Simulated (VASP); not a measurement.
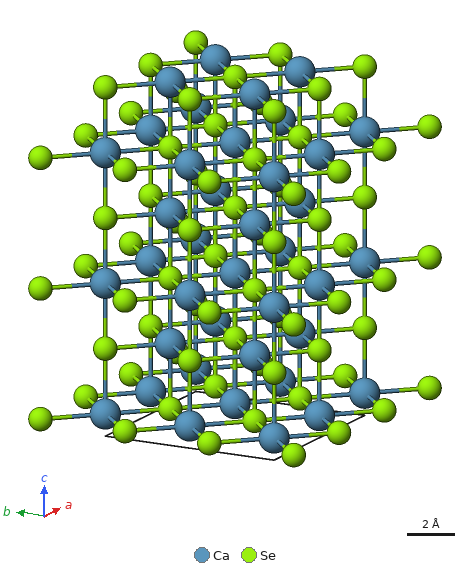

Starting structure of a slab of composition CaSe. A ball-and-stick model of the 2 × 2 repeat of the cell, outlined in the plane, without the vacuum, seen from a free direction.

The run lets the atoms move in a fixed cell.

Computed with VASP, Kohn-Sham DFT of a periodic cell, PBEsol, VASP PAW PBE potentials, recommended.

Input
```
SYSTEM = CaSe
PREC = Accurate
ENCUT = 520
EDIFF = 1E-6
ISMEAR = 0
SIGMA = 0.03
LREAL = .False.
LASPH = .True.
NELM = 120
ALGO = Fast
ISIF = 2
LWAVE = .False.
LCHARG = .False.
LDIPOL = .True.
IDIPOL = 3
DIPOL = 0.5 0.5 0.500
GGA = PS
IBRION = 2
NSW = 90
EDIFFG = -0.01
KPAR = 4
```

Command:
```bash
cat potpaw_PBE.64/Ca_sv/POTCAR potpaw_PBE.64/Se/POTCAR > POTCAR
mpirun -np 4 vasp_std > vasp.out
```

The structure:
```xyz
12
Lattice="4.1556 0.0000 0.0000 0.0000 4.1556 0.0000 0.0000 0.0000 28.6922" Properties=species:S:1:pos:R:3 pbc="T T T"
Ca    0.0000    0.0000    7.0000
Ca    2.0778    2.0778    9.9384
Ca    0.0000    0.0000   12.8769
Ca    2.0778    2.0778   15.8153
Ca    0.0000    0.0000   18.7538
Ca    2.0778    2.0778   21.6922
Se    2.0778    2.0778    7.0000
Se    0.0000    0.0000    9.9384
Se    2.0778    2.0778   12.8769
Se    0.0000    0.0000   15.8153
Se    2.0778    2.0778   18.7538
Se    0.0000    0.0000   21.6922
```

Where does the relaxation end?

Answer. The largest moves relative to the layer's centre, 0.081 Å, are those of Ca atoms. Largest moves by element: Ca 0.081 Å, Se 0.055 Å. The lattice vectors keep their values. Near-neighbour distances that change, for instance: Ca–Se 2.938 → 2.870 Å, Ca–Se 2.938 → 2.963 Å, Ca–Se 2.938 → 2.934 Å. Bond angles that change, for instance: Ca–Se–Ca 180.0° → 174.7°, Se–Ca–Se 180.0° → 174.7°, Ca–Se–Ca 90.0° → 87.4°. The energy falls by 49.5 meV per cell of the calculation in 7 geometry steps. The largest force component goes from 0.4 to 0.0058 eV/Å.

The end point in the same view:

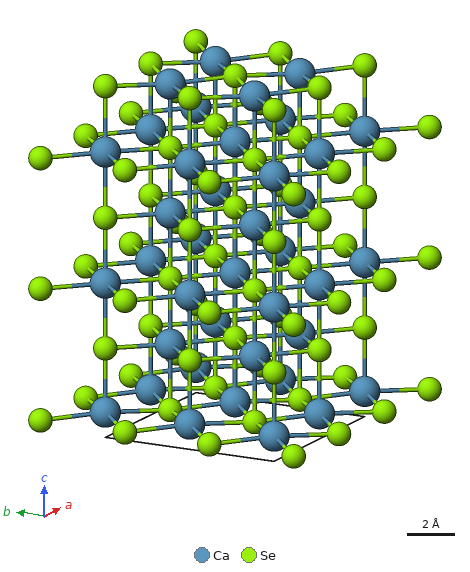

Time and hardware: the PBEsol relaxation behind this (12 atoms in its input) needed 23 min (wall time) on 4 MPI ranks of Intel Xeon Platinum 8375C (Ice Lake). The host was shared, so the time is rough.
